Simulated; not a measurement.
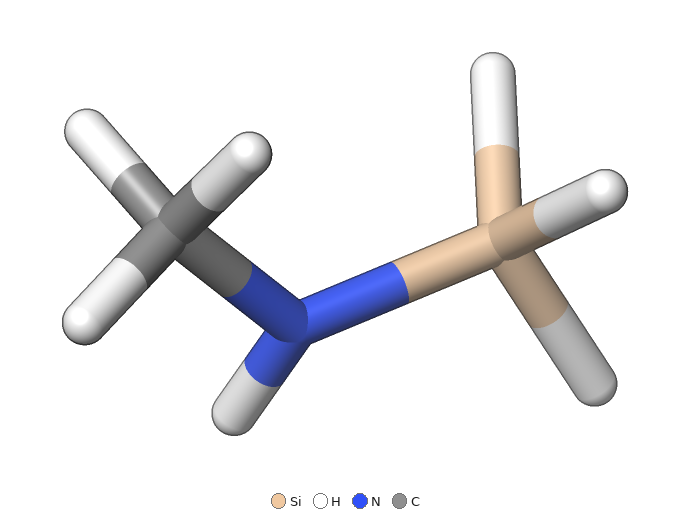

A stick model of a molecule.

The computed structure is the end point of a PBE0-D4/def2-TZVP optimisation.

Description:

It has 10 atoms: 1 carbon, 7 hydrogen, 1 nitrogen and 1 silicon (CH7NSi). The point group is C1. Coordination, clear cases only: 1 Si tetrahedral; 1 C tetrahedral.

The parts below concern this one geometry. Atoms keep their numbers from picture to picture.

**Shape**

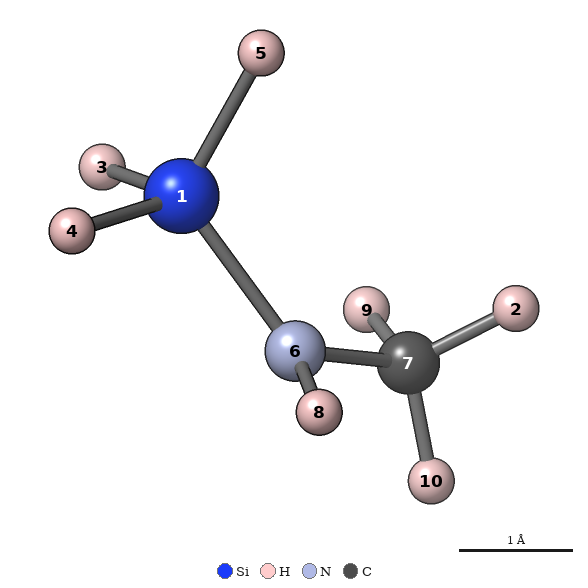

Which atoms are bonded, and how long are the bonds?

```
  bond  length (Å)
Si1–H3       1.488
Si1–H4       1.486
Si1–H5       1.496
Si1–N6       1.716
 H2–C7       1.098
 N6–C7       1.447
 N6–H8       1.007
 C7–H9       1.093
C7–H10       1.094
```

**Electronic properties**

Properties computed with RKS CAM-B3LYP-D4/def2-TZVPP.

Estimate the dispersion correction.

Answer. −12.6 kJ/mol.

**Charges**

The questions are on Mulliken charges. Level of theory: RKS PBE0-D4/def2-TZVP.

Give the Mulliken charges atom by atom.

```
atom  value (e)
 Si1       0.24
  H2       0.12
  H3      −0.04
  H4      −0.03
  H5      −0.05
  N6      −0.43
  C7      −0.28
  H8       0.22
  H9       0.13
 H10       0.13
```

**Vibrations**

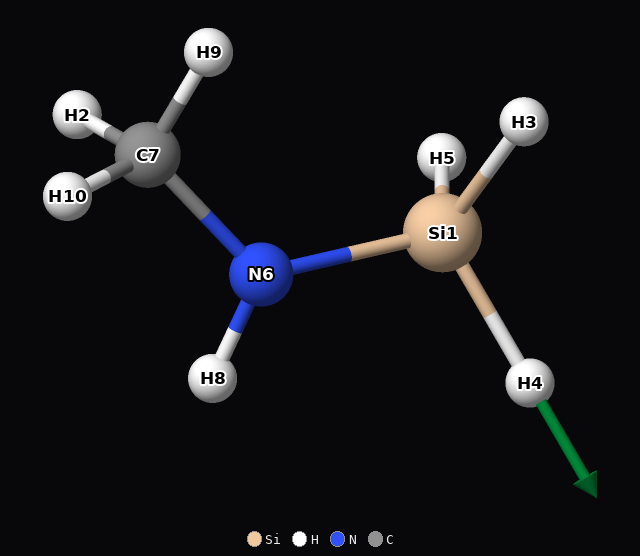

The arrows show one normal mode. Harmonic vibrations computed with RKS PBE0-D4/def2-TZVP at a stationary point of the same level.

What kind of motion is it?

Answer. Mostly Si–H stretching.

Estimate its harmonic wavenumber.

Answer. 2230 cm⁻¹; it is mode 20 of 24 counted from the lowest.

Mulliken values depend strongly on the basis set and can even reverse the polarity of a bond.

Wall time of the runs with 10 atoms in the input: CAM-B3LYP-D4/def2-TZVPP, 2.2 s; PBE0-D4/def2-TZVP, 38 s; PBE0-D4/def2-TZVP vibrational analysis, 84 s. They ran on 2 threads of Arm Neoverse V2. Launch command: `dft run in.yaml --threads 2 --pin off --events-out ev --progress --plain --max-ram 4352MiB`. The times give a sense of scale, and aren't a controlled comparison. The hosts were shared with other jobs. The program was a development build.
